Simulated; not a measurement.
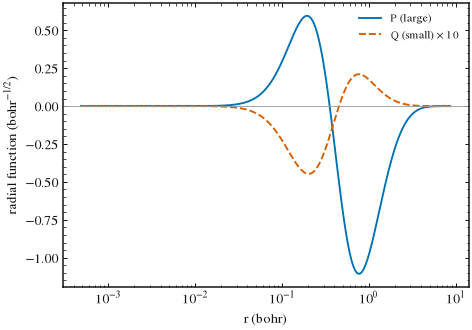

System: the lawrencium ion Lr³⁺, configuration [Rn] 5f13 7s1 (open shells shared over both j by 2j + 1). Computed with the in-house radial solver: Dirac Kohn-Sham, PBE, spin-unpolarised, spherical densities, finite nucleus.

The plot shows the large and small radial components of one occupied spinor.

Q: Which spinor (n, l, j) is it?

Answer: It is 5f7/2. The spinor has κ = −4: the large component has l = 3 and 1 radial node (r = 0.353 bohr), the small one has l = 4. The small component carries 0.063 % of the norm; ⟨r⟩ = 0.971 bohr and the eigenvalue is −43.3 eV. The nodes of P give n − l − 1 and its extent picks the shell; Q has as many nodes as P for κ < 0 and one more for κ > 0.

The run behind this took 0.21 s (wall time) on one thread of Arm Neoverse V2. The host was shared with other jobs.
